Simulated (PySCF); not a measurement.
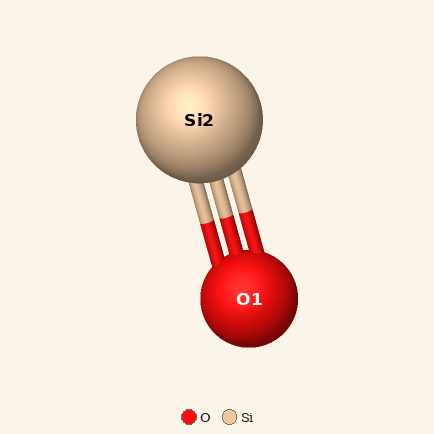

The atoms are numbered. Computed geometry: PBE0-D3(BJ)/def2-SVP optimisation. No frequency run is at hand to confirm it as a minimum.

List the bonds and their lengths.

```csv
bond,length (Å),order
O1–Si2,1.523,triple
```

Cost: the PBE0-D3(BJ)/def2-SVP geometry optimisation behind this (2 atoms in its input) needed 0.91 s of wall time on one thread of AMD EPYC 9R45, with a peak memory of 0.23 GiB. The host was shared with other jobs.
